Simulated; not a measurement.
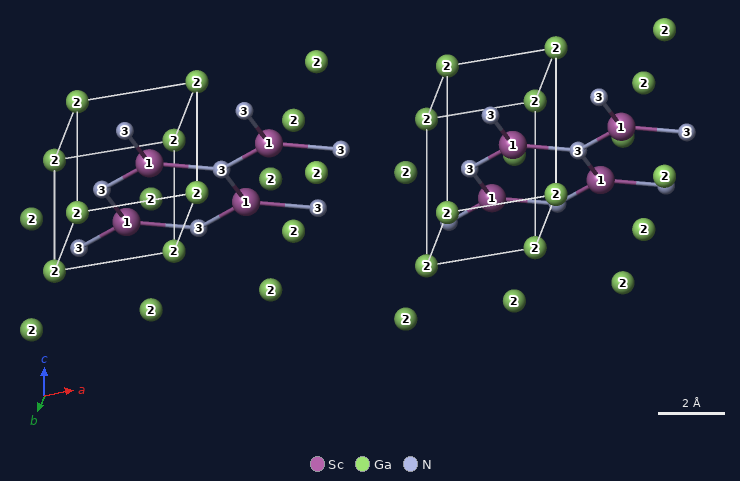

Two geometries of solid ScGaN (a generated structure, set up in P-6m2) (coarse preliminary run), drawn at one scale. One is the start of a relaxation, the other its converged end. The picture is a ball-and-stick view of the cell of the calculation, repeated 2 × 2 × 1 with one cell outlined, seen from a free direction.

Computed with DFT PBE, scalar-relativistic, plane waves, PAW. Settings: plane-wave cutoff 420 eV; k-point mesh 6 × 6 × 4; occupations gaussian; smearing width 0.1 eV; no spin polarisation; cell and atoms relaxed; force threshold 0.04 eV/Å; at most 70 steps.

Question: Which of the two is the end point?

Answer: The right one is the relaxed one. The atoms keep their places relative to the cell (all moves are under 0.005 Å). Cell: a = b 3.876 → 3.520 Å (−9.2 %), c 3.837 → 5.071 Å (+32.2 %). Volume +9.0 %. Near-neighbour distances that change, for instance: Sc1–N3 2.238 → 2.032 Å. The space group stays P-6m2 (No. 187). After 8 accepted moves (10 points after the start) the energy has fallen by 296 meV per atom. All forces vanish by symmetry, so only the cell relaxes. Pressure: −7.15 GPa at the start and −0.06 GPa at the end. At 2 points the geometry stayed and the basis and grid were re-selected for the new cell (energy shift of 20.2 meV per atom at most each time). Cost: 55 s on 1 thread of AMD EPYC (Zen 3), with other jobs on the host, peak memory 0.38 GiB.

Limits of the set-up: the k-point mesh may be coarse for a cell with partly filled bands.
